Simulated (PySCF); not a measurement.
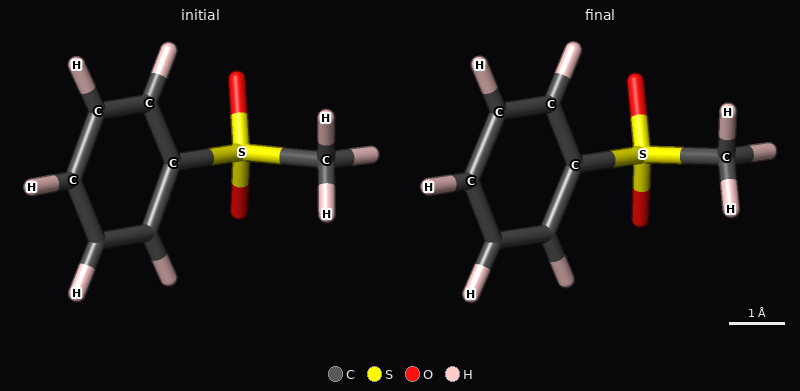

The structure of C$_{7}$H$_{8}$O$_{2}$S before (left) and after (right) a relaxation, at one scale.

A stick model, seen at a tilt.

The start comes from GFN2-xTB. Its atoms were then displaced at random by about 0.01 Å.

These are results of PySCF, PBE0-D3(BJ)/def2-SVP geometry optimisation, gas phase, not measurements. 

What changed between the two?

An O atom moves most after the best rigid fit: 0.18 Å. By element the largest moves are O 0.18 Å, H 0.15 Å, C 0.07 Å, S 0.05 Å. Near-neighbour distances that change, for instance: C–H 1.065 → 1.099 Å, C–S 1.814 → 1.785 Å, O–S 1.434 → 1.461 Å, C–C 1.370 → 1.393 Å. Bond angles that change, for instance: S–C–H 109.9° → 104.9°, H–C–H 108.1° → 111.8°, O–S–O 118.0° → 121.4°. Over 12 geometry steps the energy falls by 5.04 kcal/mol. The run took 3.4 min on 1 thread of Intel(R) Xeon(R) Platinum 8488C (shared host).
